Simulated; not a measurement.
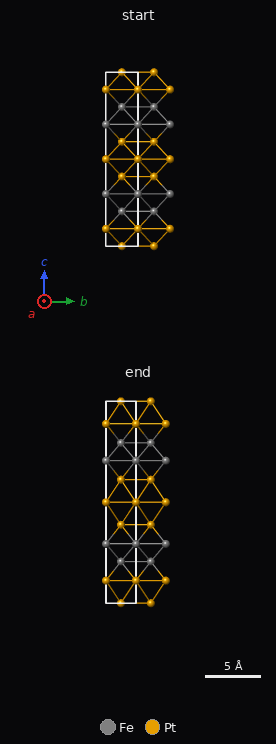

The structure of solid Fe$_{2}$Pt$_{3}$ (a generated structure, set up in Fmmm) (coarse preliminary run) before (top) and after (bottom) a relaxation, at one scale.

A ball-and-stick model of the conventional cell (2 times the calculation's cell), repeated 1 × 2 × 1 with one cell outlined, seen along the a axis. Lengths and directions refer to the drawn axes.

Method: DFT PBE, scalar-relativistic, plane waves, PAW.

The input:
```yaml
crystal:
  lattice:
    - [0.0, 2.11183647, 8.05162893]
    - [2.08672631, 0.0, 8.05162893]
    - [2.08672631, 2.11183647, 0.0]
  atoms:
    - { symbol: Fe, position: [0.7, 0.7, 0.3], spin: 4.0 }
    - { symbol: Fe, position: [0.3, 0.3, 0.7], spin: 4.0 }
    - { symbol: Pt, position: [0.1, 0.1, 0.9] }
    - { symbol: Pt, position: [0.5, 0.5, 0.5] }
    - { symbol: Pt, position: [0.9, 0.9, 0.1] }
basis:
  ecutwfc: 420
kpoints:
  mp_grid: { grid: [6, 6, 6] }
hamiltonian:
  xc: pbe
scf:
  occupations: { method: gaussian, width: 0.1 }
  lower_state_search: "off"
output:
  forces: true
  stress: true
  eigenvalues: true
  populations: true
magnetization:
  spin_polarized: true
relax:
  adjacent_minimum: "off"
  f_tol: 0.04
  max_steps: 70
  cell: { stress_tol: 0.4 }
```

Command:
```bash
dft run input.yaml --threads 4 --pin off --max-ram 8192MiB --backend cpu --events-out ev --progress --plain --runs-dir out
```

Q: Summarise the run.

A: Over 10 accepted moves (13 points after the start) the energy falls by 1.073 eV per cell of the calculation. Largest force component: 2.7 eV/Å at the start, 0.033 eV/Å at the end. The pressure goes from 10.21 to 0.05 GPa. The line search rejected the trial step at point 7 of the run, counted from 0. At 2 points the geometry stayed and the basis and grid were re-selected for the new cell (energy shift of 23.0 meV per cell of the calculation at most each time). The largest moves relative to the cell, 0.22 Å, are those of Pt3 and Pt5. Pt3 goes along +c. Largest moves by element: Pt 0.22 Å, Fe 0.12 Å. Cell: a = b 2.969 → 2.767 Å (−6.8 %), c 16.103 → 18.686 Å (+16.0 %), γ 90.7° → 90.0°. Volume +0.8 %. Some distances before and after: Pt3–Pt4 2.636 → 2.860 Å, Pt3–Pt3 2.969 → 2.767 Å, Fe1–Fe1 2.969 → 2.767 Å, Fe1–Fe2 2.656 → 2.552 Å. The space group (tolerance 0.01 Å) goes from Fmmm (No. 69) to I4/mmm (No. 139). The run took 2.8 min on 4 threads of AMD EPYC (Zen 3) (shared host), peak memory 0.65 GiB.
